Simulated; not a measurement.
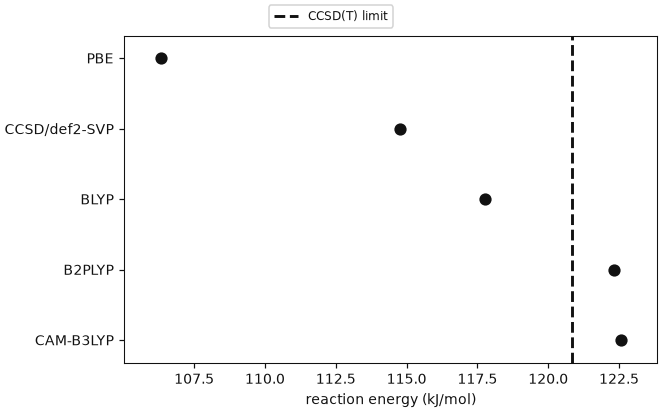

Electronic reaction energy of CH₄B₂O₂ (BOB1CO1) + CH₅FSi (FC[SiH3]) → CH₅BOSi ([SiH3]B1CO1) + CH₄BFO (BOCF) (SMILES in brackets) at several levels (functionals in def2-TZVPP unless a basis is named), isolated molecules at PBE0-D4 triple-zeta geometries, minima by their frequencies, no zero-point or thermal terms. The line is frozen-core CCSD(T) at the basis limit (MP2 extrapolated from triple and quadruple zeta, plus CCSD(T) less MP2 in a smaller set). B2PLYP holds a correlation term that converges slowly with the basis, so part of the distance to the limit is basis error. No dispersion term is added to B2PLYP. The distance of CCSD/def2-SVP to the limit includes basis error. The limit lies 4.7 kJ/mol from CCSD(T)/def2-TZVPP, so the line itself is uncertain by a part of that.

### What range do the values span, the line included?

From 106.3 kJ/mol (PBE) to 122.6 kJ/mol (CAM-B3LYP).

### Give the values.

| level | kJ/mol | less CCSD(T) limit |
| --- | --- | --- |
| PBE | 106.3 | −14.5 |
| CCSD/def2-SVP | 114.8 | −6.1 |
| BLYP | 117.8 | −3.1 |
| B2PLYP | 122.3 | 1.5 |
| CAM-B3LYP | 122.6 | 1.7 |
| CCSD(T) limit | 120.8 | 0.0 |

Caveats: one conformer of each flexible molecule.
